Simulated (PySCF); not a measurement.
# C2H9NSSi3 (SMILES [SiH3]C(=C=S)N([SiH3])[SiH3]): what the fields show

Input file:

```
{"job": {"kind": "uv", "xc": "PBE0", "basis": "def2-SVPD", "nstates": 8, "ntriplets": 3}, "charge": 0, "multiplicity": 1}
Si     2.024416    -0.936563     0.471622
C      0.745983     0.327298    -0.145090
C      1.314579     1.402592    -0.604598
S      2.202606     2.585107    -1.129112
N     -0.635098     0.124539    -0.014878
Si    -1.583913     1.585838    -0.183602
Si    -1.276545    -1.490584     0.073634
H      1.852505    -2.191383    -0.265516
H      1.822587    -1.149091     1.907247
H      3.352071    -0.380123     0.226833
H     -1.026073     2.554248     0.759920
H     -2.954479     1.221393     0.147729
H     -1.478288     2.077397    -1.559063
H     -0.714851    -2.162516     1.249712
H     -2.718880    -1.327096     0.198725
H     -0.934218    -2.232111    -1.144972
```

Command:

```sh
OMP_NUM_THREADS=1 python probes_run.py task.json out
```

Geometry: GFN2-xTB.

The calculation used PBE0/def2-SVPD, SCF density, gas phase in PySCF.

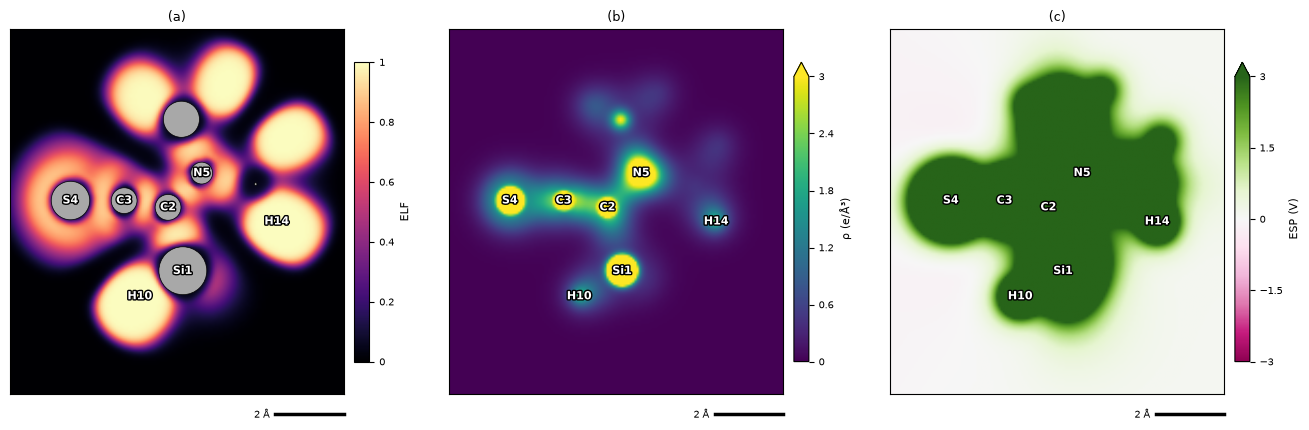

Figure 1. (a) electron localisation function; (b) electron density; (c) electrostatic potential on the plane of atoms Si1, C2 and N5. Grey discs cover the atomic cores in the ELF map.

Question: Interpret the plot.

Answer:
- The section cuts through Si, C, S, N and H sites.
- C–C (1.30 Å): the density is about 2.4 e/Å³ at the midpoint; the ELF peaks at about 0.90 between the atoms: a multiple bond.
- C–N (1.40 Å): the density is about 2 e/Å³ at the midpoint; the ELF peaks at about 0.90 between the atoms (a covalent bond).
- C–S (1.57 Å): the density is about 1.7 e/Å³ at the midpoint; the ELF peaks at about 0.90 between the atoms: a covalent bond.
- C–Si (1.90 Å): ρ is about 0.88 e/Å³ halfway; the ELF peaks at about 0.95 between the atoms; a shared electron pair.
- Si–H (1.46 Å): ρ is about 0.8 e/Å³ halfway; the ELF climbs to about 1 towards the hydrogen, as it does in any bond to H.
- The ELF also peaks beside S4, away from the bonds: lone-pair regions.
- The potential has no marked negative region in this plane.

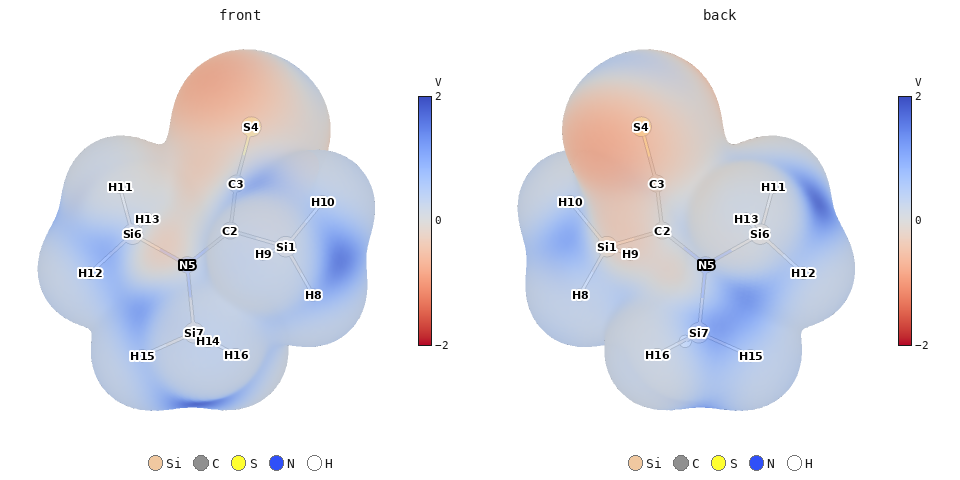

Figure 2. The molecular electrostatic potential painted on the density surface at 0.002 e/bohr³, seen from the front and from behind; the colour scale runs from red (negative) to blue (positive).

Question: Describe the electrostatic potential map.

Answer: The most negative region (about −0.8 V) lies over S4, the most positive (about +1.5 V) over Si1, Si6 and Si7.

Question: What dipole moment does the calculation give?

Answer: Its dipole moment is 1.76 D.

Timing: the TDDFT PBE0/def2-SVPD run behind this (16 atoms in its input) took 54 s of wall time on one thread of Arm Neoverse V2, with a peak memory of 0.96 GiB. The host was shared with other jobs.
